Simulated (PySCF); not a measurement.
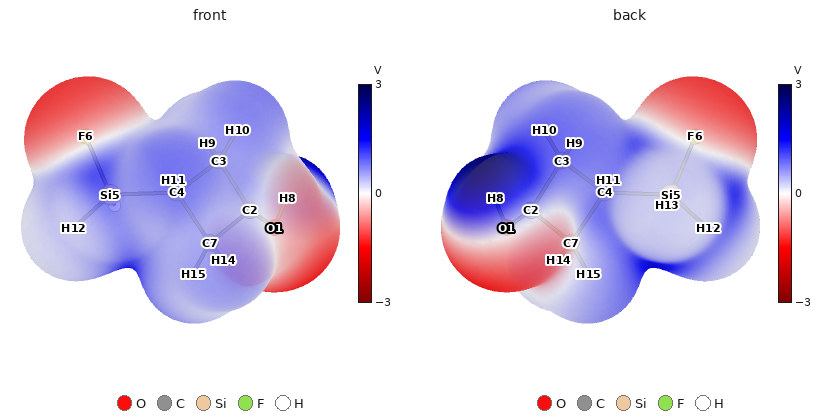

C$_{4}$H$_{8}$FOSi (SMILES O[C]1CC([SiH2]F)C1) (doublet). The molecular electrostatic potential painted on the density surface at 0.002 e/bohr³, seen from the front and from behind; red is negative and blue positive.

Geometry: GFN2-xTB.

These are results of UKS B3LYP, pcH-1 on C F H O Si, non-relativistic, mean-field spin-orbit, GIAO in PySCF, not measurements.

```xyz
15

O     2.4352   -0.2629   -0.9607
C     1.5679   -0.2446    0.1046
C     0.6955    0.9112    0.4935
C    -0.4660   -0.1014    0.6642
Si   -1.9489    0.1603   -0.4815
F    -2.6661    1.5352   -0.0340
C     0.4770   -1.2601    0.2608
H     2.7862    0.6226   -1.1045
H     0.5544    1.6714   -0.2836
H     0.9799    1.4254    1.4144
H    -0.7822   -0.1791    1.7063
H    -2.9556   -0.8780   -0.3245
H    -1.5423    0.4023   -1.8585
H     0.6418   -2.0044    1.0416
H     0.2188   -1.7901   -0.6600
```

> Where is the surface potential most negative and most positive?

The most negative region (about −1.3 V, or −30 kcal/mol for a unit charge) lies over O1, the most positive (about +2.7 V, or +62 kcal/mol for a unit charge) over H8. O1 is a likely acceptor of a hydrogen bond.

Timing: the PySCF run behind this (15 atoms in its input) took 73 s on one thread of Arm Neoverse V1, with a peak memory of 0.96 GiB. The host was shared, so the time is rough.
